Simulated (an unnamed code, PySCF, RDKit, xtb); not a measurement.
# C4H8BFN2: which of the isomers drawn lies lowest?, part 2 of 3

Which of a sample of isomers of C4H8BFN2 is the most stable in the gas at 298.15 K, and what are its properties? The sample is small against all isomers, and the most stable one of this formula need not be in it.

xtb, the unnamed code and PySCF; isolated molecules. Earlier steps stand in the parts before.

### 9 Energies at the top level

Each finalist gets a single point at CCSD(T)/def2-SVP + MP2/def2-TZVPP - MP2/def2-SVP.

c598c, CCSD(T)/def2-SVP:

File input.yaml:

```yaml
crystal:
  periodic: [false, false, false]
  atoms:
    - symbol: C
      position_ang: [1.732241, -0.550620, -0.220955]
    - symbol: C
      position_ang: [0.536331, -0.001710, 0.034138]
    - symbol: C
      position_ang: [-1.749283, 0.787423, -1.151739]
    - symbol: C
      position_ang: [-2.252117, -0.658615, 1.550971]
    - symbol: B
      position_ang: [-0.798469, -0.436547, -0.730091]
    - symbol: F
      position_ang: [-0.602836, -1.350670, -1.765528]
    - symbol: N
      position_ang: [-2.469921, 1.668086, -1.384094]
    - symbol: N
      position_ang: [-1.752537, -1.323424, 0.326769]
    - symbol: H
      position_ang: [1.844930, -1.327265, -0.986073]
    - symbol: H
      position_ang: [2.647140, -0.241048, 0.296961]
    - symbol: H
      position_ang: [0.496947, 0.797322, 0.788693]
    - symbol: H
      position_ang: [-2.534383, -1.676812, -0.234794]
    - symbol: H
      position_ang: [-1.182287, -2.140605, 0.566393]
    - symbol: H
      position_ang: [-2.828315, 0.229112, 1.259626]
    - symbol: H
      position_ang: [-1.394342, -0.341287, 2.157111]
    - symbol: H
      position_ang: [-2.885934, -1.337143, 2.139693]
basis:
  gaussian:
    orbitals: def2-SVP
correlation:
  method: ccsd_t
  frozen_orbitals: {"N": 1, C: 1, F: 1, B: 1, H: 0}
```

Run with:

```console
$ dft run input.yaml --threads 4 --pin off --max-ram 7830MiB --events-out events.jsonl --progress --plain --runs-dir runs
```

Log (excerpt; [...] marks lines left out):

```text
Warning: RAYON_NUM_THREADS=4 ignored (pool sized by the plan → 4); use --threads N
Functional definition: HF
  name "HF"
[...]
1554 factors; integrals over basis functions are off by at most 1.4e-3 eV
[...]
mean field -10583.24340392 eV, -388.9270215139 hartree, gradient 1.9e-6 eV, S^2 0.000000; 0 other end points of the search recorded, 0 dependent functions left out
8 core orbitals not correlated: weight in the atoms' cores, before any rotation towards them, 1.000 or more for the frozen orbitals, at most 0.000 for the correlated occupied ones
reference -10583.24340392 eV, -388.9270215139 hartree; 22, 22 occupied and 122, 122 virtual orbitals, 1554 factors
second order -30.98050586 eV of doubles, -0.00000000 eV of singles
cycle   1  -31.51236178 eV  change   -5.3e-1 eV  update   1.3e-1
[...]
cycle   8  -32.59187230 eV  change   -2.9e-5 eV  update   5.2e-5
perturbative correction -1.07622874 eV, -0.0395506768 hartree
Total energy: -10616.91150496 eV, -390.1643014062 hartree
```

It took 45 s on 4 threads of Arm Neoverse V1, shared host; peak memory 1.6 GiB.

### 10 c598c at MP2/def2-TZVPP

File input.yaml:

```yaml
crystal:
  periodic: [false, false, false]
  atoms:
    - {symbol: C, position_ang: [1.732241, -0.550620, -0.220955]}
    - {symbol: C, position_ang: [0.536331, -0.001710, 0.034138]}
    - {symbol: C, position_ang: [-1.749283, 0.787423, -1.151739]}
    - {symbol: C, position_ang: [-2.252117, -0.658615, 1.550971]}
    - {symbol: B, position_ang: [-0.798469, -0.436547, -0.730091]}
    - {symbol: F, position_ang: [-0.602836, -1.350670, -1.765528]}
    - {symbol: "N", position_ang: [-2.469921, 1.668086, -1.384094]}
    - {symbol: "N", position_ang: [-1.752537, -1.323424, 0.326769]}
    - {symbol: H, position_ang: [1.844930, -1.327265, -0.986073]}
    - {symbol: H, position_ang: [2.647140, -0.241048, 0.296961]}
    - {symbol: H, position_ang: [0.496947, 0.797322, 0.788693]}
    - {symbol: H, position_ang: [-2.534383, -1.676812, -0.234794]}
    - {symbol: H, position_ang: [-1.182287, -2.140605, 0.566393]}
    - {symbol: H, position_ang: [-2.828315, 0.229112, 1.259626]}
    - {symbol: H, position_ang: [-1.394342, -0.341287, 2.157111]}
    - {symbol: H, position_ang: [-2.885934, -1.337143, 2.139693]}
basis:
  gaussian:
    orbitals: def2-TZVPP
correlation:
  method: mp2
  frozen_orbitals: {"N": 1, C: 1, F: 1, B: 1, H: 0}
```

Run with:

```console
$ dft run input.yaml --threads 4 --pin off --max-ram 7830MiB --events-out events.jsonl --progress --plain --runs-dir runs
```

Log (excerpt; [...] marks lines left out):

```text
Warning: RAYON_NUM_THREADS=4 ignored (pool sized by the plan → 4); use --threads N
[... 2 set-up lines as earlier in the session ...]
[...]
2167 factors; integrals over basis functions are off by at most 1.0e-3 eV
[...]
mean field -10595.50214557 eV, -389.3775219605 hartree, gradient 1.6e-6 eV, S^2 0.000000; 0 other end points of the search recorded, 0 dependent functions left out
8 core orbitals not correlated: weight in the atoms' cores, before any rotation towards them, 1.000 or more for the frozen orbitals, at most 0.000 for the correlated occupied ones
reference -10595.50214557 eV, -389.3775219605 hartree; 22, 22 occupied and 330, 330 virtual orbitals, 2167 factors
second order -38.40537415 eV of doubles, -0.00000000 eV of singles
Total energy: -10633.90751973 eV, -390.7888934286 hartree
```

It took 11 s on 4 threads of Arm Neoverse V1, shared host; peak memory 1.4 GiB.

### 11 c773b at CCSD(T)/def2-SVP

File input.yaml:

```yaml
crystal:
  periodic: [false, false, false]
  atoms:
    - {symbol: C, position_ang: [0.672446, -1.014973, -0.468550]}
    - {symbol: C, position_ang: [-0.803301, -0.978957, -0.910330]}
    - {symbol: C, position_ang: [-1.619647, -0.181127, 0.102049]}
    - {symbol: C, position_ang: [-0.494180, -3.488811, -1.926746]}
    - {symbol: B, position_ang: [-1.403409, -2.424135, -1.227436]}
    - {symbol: F, position_ang: [-2.959663, -0.085894, -0.279974]}
    - {symbol: "N", position_ang: [-2.708377, -2.794655, -0.927364]}
    - {symbol: N, position_ang: [0.197472, -4.264294, -2.445635]}
    - {symbol: H, position_ang: [1.300261, -1.517104, -1.218867]}
    - {symbol: H, position_ang: [0.798180, -1.562622, 0.480867]}
    - {symbol: H, position_ang: [1.075796, 0.000793, -0.320309]}
    - {symbol: H, position_ang: [-0.852570, -0.429150, -1.872969]}
    - {symbol: H, position_ang: [-1.590722, -0.657111, 1.098879]}
    - {symbol: H, position_ang: [-1.235868, 0.848974, 0.202197]}
    - {symbol: H, position_ang: [-3.365161, -2.128677, -0.532779]}
    - {symbol: H, position_ang: [-3.095839, -3.705151, -1.146628]}
basis:
  gaussian: {orbitals: def2-SVP}
correlation: {method: ccsd_t, frozen_orbitals: {"N": 1, C: 1, F: 1, B: 1, H: 0}}
```

Run with:

```console
$ dft run input.yaml --threads 4 --pin off --max-ram 7830MiB --events-out events.jsonl --progress --plain --runs-dir runs
```

Log (excerpt; [...] marks lines left out):

```text
Warning: RAYON_NUM_THREADS=4 ignored (pool sized by the plan → 4); use --threads N
[... 2 set-up lines as earlier in the session ...]
[...]
1559 factors; integrals over basis functions are off by at most 1.1e-3 eV
[...]
mean field -10583.01163771 eV, -388.9185042629 hartree, gradient 1.6e-6 eV, S^2 0.000000; 0 other end points of the search recorded, 0 dependent functions left out
8 core orbitals not correlated: weight in the atoms' cores, before any rotation towards them, 1.000 or more for the frozen orbitals, at most 0.000 for the correlated occupied ones
reference -10583.01163771 eV, -388.9185042629 hartree; 22, 22 occupied and 122, 122 virtual orbitals, 1559 factors
second order -30.90251707 eV of doubles, -0.00000000 eV of singles
cycle   1  -31.46851740 eV  change   -5.7e-1 eV  update   1.3e-1
[...]
cycle   9  -32.51169105 eV  change    2.7e-5 eV  update   3.8e-5
perturbative correction -1.05029979 eV, -0.0385978054 hartree
Total energy: -10616.57362855 eV, -390.1518846773 hartree
```

Wall time 46 s (4 threads of Arm Neoverse V1, shared host); peak memory 1.6 GiB.

### 12 Free energies and the winner

Energies in kcal/mol from c598c; G adds the thermal terms to the CCSD(T)/def2-SVP + MP2/def2-TZVPP - MP2/def2-SVP energy. The columns left of the relaxed level are at the tight-binding geometries.

```
label                        SMILES     spin  GFN2-xTB  HF/STO-3G  r2SCAN-D4/def2-SVP  B3LYP/def2-SVP  HF/def2-SVP  MP2/def2-SVP  CCSD(T)/def2-SVP + MP2/def2-TZVPP - MP2/def2-SVP     G  share at equilibrium     T1
c598c       C=C[B@-](F)(C#N)[NH2+]C  singlet       0.0        0.0                 0.0             0.0          0.0           0.0                                               0.0   0.0               100.0 %  0.012
c773b             C[C@H](CF)B(N)C#N  singlet     -13.4      -21.7                 3.3             5.1          5.3           7.1                                               7.0   8.6               < 0.1 %  0.013
c758d  C=C(F)[C@H]([BH2-][NH3+])C#N  singlet       9.4       39.1                43.1            46.2         52.6          47.6                                              46.6  46.1               < 0.1 %  0.012
```

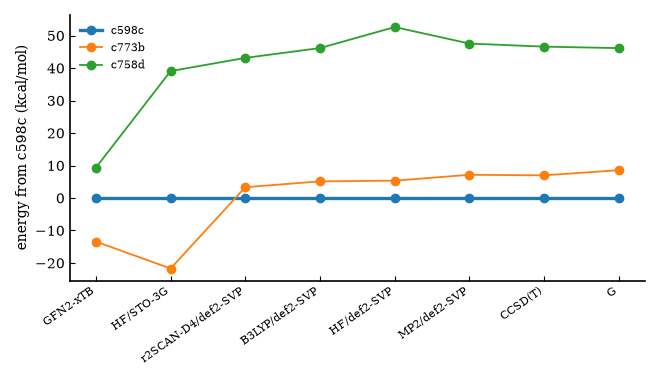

The finalists at each level, measured from c598c.

Lowest found: c598c, `C=C[B@-](F)(C#N)[NH2+]C`, a singlet. Bond lengths: C1–C2 1.340 Å, C2–B5 1.598 Å, C3–B5 1.606 Å, B5–F6 1.395 Å, C3–N7 1.161 Å, C4–N8 1.480 Å, B5–N8 1.677 Å, C1–H9 1.096 Å, C1–H10 1.096 Å, C2–H11 1.100 Å, N8–H12 1.025 Å, N8–H13 1.025 Å, C4–H14 1.098 Å, C4–H15 1.097 Å, C4–H16 1.099 Å. Some angles: C1–C2–B5 122.9°, C2–B5–C3 114.4°, C2–B5–F6 114.6°, C2–B5–N8 108.5°, C3–B5–F6 112.8°, C3–B5–N8 103.4°, F6–B5–N8 101.6°, B5–C3–N7 176.1°, C4–N8–B5 118.4°, C1–C2–H11 117.4°.

```xyz
16

C     1.7322   -0.5506   -0.2210
C     0.5363   -0.0017    0.0341
C    -1.7493    0.7874   -1.1517
C    -2.2521   -0.6586    1.5510
B    -0.7985   -0.4365   -0.7301
F    -0.6028   -1.3507   -1.7655
N    -2.4699    1.6681   -1.3841
N    -1.7525   -1.3234    0.3268
H     1.8449   -1.3273   -0.9861
H     2.6471   -0.2410    0.2970
H     0.4969    0.7973    0.7887
H    -2.5344   -1.6768   -0.2348
H    -1.1823   -2.1406    0.5664
H    -2.8283    0.2291    1.2596
H    -1.3943   -0.3413    2.1571
H    -2.8859   -1.3371    2.1397
```

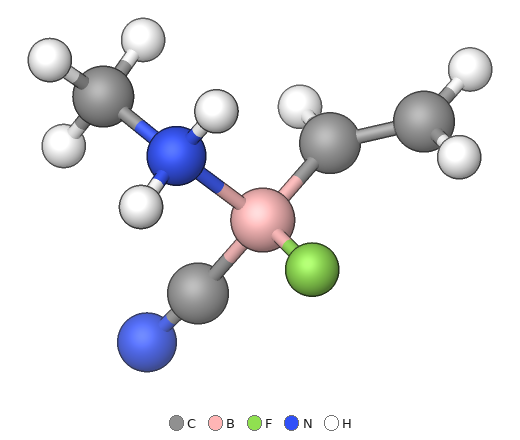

The lowest structure found, seen from a chosen angle (carbon grey, boron pink, fluorine green, nitrogen blue, hydrogen white).

### 13 Density, orbitals and dipole (PBE0/def2-SVPD)

File input.yaml:

```yaml
crystal:
  periodic: [false, false, false]
  atoms:
    - {symbol: C, position_ang: [1.732241, -0.550620, -0.220955]}
    - {symbol: C, position_ang: [0.536331, -0.001710, 0.034138]}
    - {symbol: C, position_ang: [-1.749283, 0.787423, -1.151739]}
    - {symbol: C, position_ang: [-2.252117, -0.658615, 1.550971]}
    - {symbol: B, position_ang: [-0.798469, -0.436547, -0.730091]}
    - {symbol: F, position_ang: [-0.602836, -1.350670, -1.765528]}
    - {symbol: N, position_ang: [-2.469921, 1.668086, -1.384094]}
    - {symbol: N, position_ang: [-1.752537, -1.323424, 0.326769]}
    - {symbol: H, position_ang: [1.844930, -1.327265, -0.986073]}
    - {symbol: H, position_ang: [2.647140, -0.241048, 0.296961]}
    - {symbol: H, position_ang: [0.496947, 0.797322, 0.788693]}
    - {symbol: H, position_ang: [-2.534383, -1.676812, -0.234794]}
    - {symbol: H, position_ang: [-1.182287, -2.140605, 0.566393]}
    - {symbol: H, position_ang: [-2.828315, 0.229112, 1.259626]}
    - {symbol: H, position_ang: [-1.394342, -0.341287, 2.157111]}
    - {symbol: H, position_ang: [-2.885934, -1.337143, 2.139693]}
basis:
  gaussian:
    orbitals: def2-SVPD
hamiltonian:
  xc: pbe0
output:
  forces: true
  orbitals: {seedname: orbitals}
```

Run with:

```console
$ dft run input.yaml --threads 4 --pin off --max-ram 7830MiB --events-out events.jsonl --progress --plain --runs-dir runs
```

Log (excerpt; [...] marks lines left out):

```text
Warning: RAYON_NUM_THREADS=4 ignored (pool sized by the plan → 4); use --threads N
Functional definition: PBE0
  name "PBE0"
[...]
1882 factors; their error is unknown
[...]
mean field -10633.65972416 eV, -390.7797871093 hartree, gradient 6.1e-5 eV, S^2 0.000000; 0 other end points of the search recorded, 0 dependent functions left out
[...]
reference -10633.65976134 eV, -390.7797884757 hartree; 30, 30 occupied and 197, 197 virtual orbitals, 1882 factors
[...]
Atom 11 at    -2.534383    -1.676812    -0.234794 Å, force     0.132195     0.079110     0.093629 eV/Å
Atom 12 at    -1.182287    -2.140605     0.566393 Å, force    -0.073754     0.161049    -0.040883 eV/Å
Atom 13 at    -2.828315     0.229112     1.259626 Å, force     0.027124    -0.060680    -0.009236 eV/Å
Atom 14 at    -1.394342    -0.341287     2.157111 Å, force    -0.037949    -0.038700    -0.058267 eV/Å
Atom 15 at    -2.885934    -1.337143     2.139693 Å, force     0.069760     0.038964    -0.090180 eV/Å
Dipole moment:    -0.152550    -0.936282     1.102749 e Å
```

Wall time 6.3 s (4 threads of Arm Neoverse V1, shared host); peak memory 0.78 GiB.

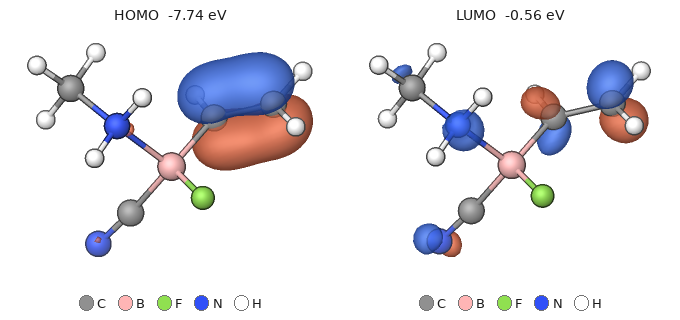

Frontier orbitals of this run, surfaces at ±0.2 Å^-3/2.

### 14 Electronic excitations (TD-PBE0/def2-SVPD)

An in-house driver calls PySCF's response routines at TD-PBE0/def2-SVPD; it has no typed input.

Log:

```text
coarse grid: 13600 points
cycle   1  E = -390.6506781031  dE =  6.180e-01  |g| = 6.041e-01  |ddm| = 6.816e+00
cycle   2  E = -390.5465067038  dE =  1.042e-01  |g| = 9.813e-01  |ddm| = 2.352e+00
cycle   3  E = -390.7255531924  dE = -1.790e-01  |g| = 2.048e-01  |ddm| = 1.276e+00
cycle   4  E = -390.7341256666  dE = -8.572e-03  |g| = 7.642e-02  |ddm| = 2.880e-01
cycle   5  E = -390.7353028290  dE = -1.177e-03  |g| = 1.944e-02  |ddm| = 1.020e-01
cycle   6  E = -390.7353848451  dE = -8.202e-05  |g| = 3.258e-03  |ddm| = 3.034e-02
cycle   7  E = -390.7353873178  dE = -2.473e-06  |g| = 8.516e-04  |ddm| = 6.921e-03
final grid: 132608 points
cycle   8  E = -390.7798194556  dE = -5.075e-05  |g| = 7.236e-03  |ddm| = 1.518e-01
cycle   9  E = -390.7798173008  dE =  2.155e-06  |g| = 7.952e-03  |ddm| = 2.476e-02
cycle  10  E = -390.7798323879  dE = -1.509e-05  |g| = 1.522e-03  |ddm| = 1.157e-02
cycle  11  E = -390.7798328596  dE = -4.718e-07  |g| = 5.053e-04  |ddm| = 1.895e-03
cycle  12  E = -390.7798329096  dE = -4.997e-08  |g| = 1.773e-04  |ddm| = 8.005e-04
cycle  13  E = -390.7798329162  dE = -6.612e-09  |g| = 5.805e-05  |ddm| = 3.272e-04
cycle  14  E = -390.7798329170  dE = -8.381e-10  |g| = 1.531e-05  |ddm| = 1.055e-04
converged SCF energy = -390.7798329170

Static polarisability (au): isotropic 76.508, principal 65.086 70.648 93.791

Singlet excitations
state   eV       nm        f      main configurations
  1   6.4513    192.2   0.10552   H->L 0.80, H->L+1 0.12
  2   6.6524    186.4   0.02356   H-1->L 0.70, H-1->L+1 0.13, H->L+1 0.09
  3   6.9645    178.0   0.09788   H->L+1 0.40, H->L+2 0.32
  4   7.2279    171.5   0.07179   H-2->L 0.36, H->L+1 0.12, H-1->L+2 0.10
  5   7.3313    169.1   0.09781   H->L+2 0.47, H-2->L 0.19, H->L+1 0.15
  6   7.4393    166.7   0.01251   H-1->L+1 0.66, H-1->L 0.15
  7   7.5179    164.9   0.02431   H->L+3 0.64, H->L+2 0.09
  8   7.5463    164.3   0.01621   H-1->L+2 0.22, H-2->L 0.14, H->L+3 0.13

Triplet excitations (Tamm-Dancoff, eV): 4.1772 5.9331 6.1684
```

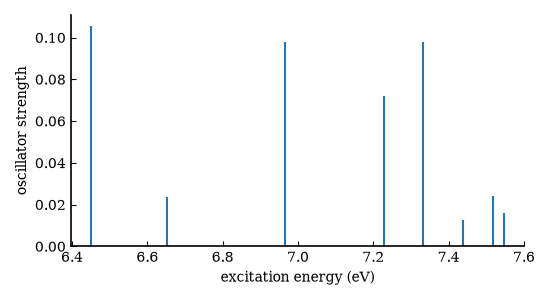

Vertical excitations as sticks.

The roots found:

```
excited state  energy (eV)  strength
            1        6.451    0.1055
            2        6.652    0.0236
            3        6.965    0.0979
            4        7.228    0.0718
            5        7.331    0.0978
            6        7.439    0.0125
            7        7.518    0.0243
            8        7.546    0.0162
```

### 15 NMR shieldings (GIAO PBE0/pcSseg-1)

An in-house driver calls PySCF's response routines at GIAO PBE0/pcSseg-1; it has no typed input.

Log:

```text
coarse grid: 13600 points
cycle   1  E = -390.8751976346  dE =  6.789e-01  |g| = 6.383e-01  |ddm| = 3.469e+00
cycle   2  E = -390.7711169494  dE =  1.041e-01  |g| = 1.022e+00  |ddm| = 1.316e+00
cycle   3  E = -390.9528949154  dE = -1.818e-01  |g| = 2.159e-01  |ddm| = 7.664e-01
cycle   4  E = -390.9622262258  dE = -9.331e-03  |g| = 7.940e-02  |ddm| = 1.796e-01
cycle   5  E = -390.9634645704  dE = -1.238e-03  |g| = 1.978e-02  |ddm| = 5.717e-02
cycle   6  E = -390.9635415836  dE = -7.701e-05  |g| = 3.438e-03  |ddm| = 1.628e-02
cycle   7  E = -390.9635442412  dE = -2.658e-06  |g| = 9.173e-04  |ddm| = 3.531e-03
final grid: 132608 points
cycle   8  E = -391.0083262121  dE = -4.945e-05  |g| = 7.763e-03  |ddm| = 2.798e-02
cycle   9  E = -391.0083238242  dE =  2.388e-06  |g| = 8.536e-03  |ddm| = 1.224e-02
cycle  10  E = -391.0083400405  dE = -1.622e-05  |g| = 1.761e-03  |ddm| = 6.303e-03
cycle  11  E = -391.0083406688  dE = -6.284e-07  |g| = 5.435e-04  |ddm| = 1.245e-03
cycle  12  E = -391.0083407252  dE = -5.640e-08  |g| = 1.814e-04  |ddm| = 3.996e-04
cycle  13  E = -391.0083407319  dE = -6.631e-09  |g| = 6.106e-05  |ddm| = 1.508e-04
cycle  14  E = -391.0083407328  dE = -9.073e-10  |g| = 1.529e-05  |ddm| = 5.772e-05
converged SCF energy = -391.0083407328

GIAO shielding tensors (ppm)
atom      isotropic    diamagn.    paramagn.     s11        s22        s33       span
  0 C       46.823     255.205    -208.382    -80.711     52.119    169.061    249.772
  1 C       37.824     262.481    -224.657    -92.505     37.231    168.745    261.250
  2 C       51.575     262.798    -211.223    -69.553    -65.286    289.563    359.116
  3 C      155.745     244.875     -89.131    139.106    143.278    184.851     45.745
  4 B      106.719     185.216     -78.498     94.831    104.218    121.107     26.277
  5 F      371.095     468.711     -97.616    321.282    337.679    454.323    133.041
  6 N      -71.411     339.709    -411.120   -260.824   -244.950    291.540    552.363
  7 N      194.250     321.000    -126.750    182.913    191.794    208.043     25.130
  8 H       25.139      31.094      -5.955     21.343     24.109     29.963      8.620
  9 H       25.230      30.495      -5.265     21.941     24.726     29.024      7.083
 10 H       25.042      34.804      -9.762     21.306     25.201     28.618      7.313
 11 H       28.573      28.439       0.135     23.100     26.153     36.467     13.367
 12 H       29.106      31.597      -2.491     23.756     26.820     36.741     12.985
 13 H       28.074      28.498      -0.423     23.556     27.723     32.943      9.387
 14 H       28.801      29.981      -1.179     24.079     28.009     34.316     10.237
 15 H       28.873      25.267       3.606     24.044     26.459     36.116     12.072
```

Isotropic shieldings (absolute, not shifts):

```
atoms  shielding (ppm)
   C1             46.8
   C2             37.8
   C3             51.6
   C4            155.7
   B5            106.7
   F6            371.1
   N7            -71.4
   N8            194.2
   H9            25.14
  H10            25.23
  H11            25.04
  H12            28.57
  H13            29.11
  H14            28.07
  H15            28.80
  H16            28.87
```

### 16 The cation at the same geometry (PBE0/def2-SVPD)

File input.yaml:

```yaml
crystal:
  periodic: [false, false, false]
  atoms:
    - symbol: C
      position_ang: [1.732241, -0.550620, -0.220955]
    - symbol: C
      position_ang: [0.536331, -0.001710, 0.034138]
    - symbol: C
      position_ang: [-1.749283, 0.787423, -1.151739]
    - symbol: C
      position_ang: [-2.252117, -0.658615, 1.550971]
    - symbol: B
      position_ang: [-0.798469, -0.436547, -0.730091]
    - symbol: F
      position_ang: [-0.602836, -1.350670, -1.765528]
    - symbol: "N"
      position_ang: [-2.469921, 1.668086, -1.384094]
    - symbol: "N"
      position_ang: [-1.752537, -1.323424, 0.326769]
    - symbol: H
      position_ang: [1.844930, -1.327265, -0.986073]
    - symbol: H
      position_ang: [2.647140, -0.241048, 0.296961]
    - symbol: H
      position_ang: [0.496947, 0.797322, 0.788693]
    - symbol: H
      position_ang: [-2.534383, -1.676812, -0.234794]
    - symbol: H
      position_ang: [-1.182287, -2.140605, 0.566393]
    - symbol: H
      position_ang: [-2.828315, 0.229112, 1.259626]
    - symbol: H
      position_ang: [-1.394342, -0.341287, 2.157111]
    - symbol: H
      position_ang: [-2.885934, -1.337143, 2.139693]
basis:
  gaussian:
    orbitals: def2-SVPD
total_charge: 1
magnetization:
  spin_polarized: true
  initial_magnetization: 1
hamiltonian:
  xc: {name: PBE0}
```

Run with:

```console
$ dft run input.yaml --threads 4 --pin off --max-ram 7830MiB --events-out events.jsonl --progress --plain --runs-dir runs
```

Log (excerpt; [...] marks lines left out):

```text
Warning: RAYON_NUM_THREADS=4 ignored (pool sized by the plan → 4); use --threads N
[... 2 set-up lines as earlier in the session ...]
[...]
1882 factors; their error is unknown
[...]
mean field -10623.80521027 eV, -390.4176404034 hartree, gradient 2.1e-5 eV, S^2 0.755145; 7 other end points of the search recorded, 0 dependent functions left out
reference -10623.80524956 eV, -390.4176418473 hartree; 30, 29 occupied and 197, 198 virtual orbitals, 1882 factors
Total energy: -10623.80524956 eV, -390.4176418473 hartree
```

Wall time 17 s (4 threads of Arm Neoverse V1, shared host); peak memory 0.98 GiB.

Difference from the parent: 9.85 eV.

[end of part 2 of 3]
